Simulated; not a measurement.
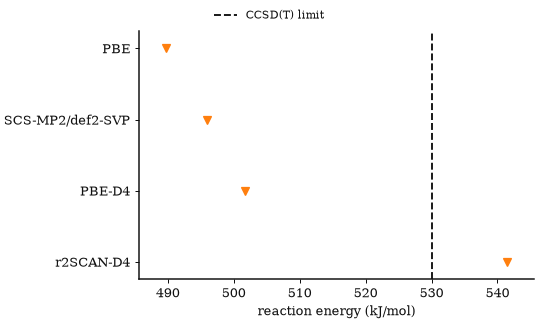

Electronic reaction energy of C₂H₁₀N₂Si (C[Si](C)(N)N) → C₂H₆Si (C[Si]C) [singlet] + N₂H₄ (NN) (SMILES in brackets) at several levels (functionals in def2-TZVPP unless a basis is named), isolated molecules at PBE0-D4 triple-zeta geometries, minima by their frequencies, no zero-point or thermal terms. The line is frozen-core CCSD(T) at the basis limit (MP2 extrapolated from triple and quadruple zeta, plus CCSD(T) less MP2 in a smaller set). No dispersion term is added to PBE. The distance of SCS-MP2/def2-SVP to the limit includes basis error. The limit lies 8.7 kJ/mol from CCSD(T)/def2-TZVPP, so the line itself is uncertain by a part of that.

**What range do the values span, the line included?**

From 489.8 kJ/mol (PBE) to 541.4 kJ/mol (r2SCAN-D4).

**Give the values.**

```csv
level,kJ/mol,less CCSD(T) limit
PBE,489.8,−40.3
SCS-MP2/def2-SVP,495.9,−34.1
PBE-D4,501.8,−28.3
r2SCAN-D4,541.4,11.4
CCSD(T) limit,530.0,0.0
```
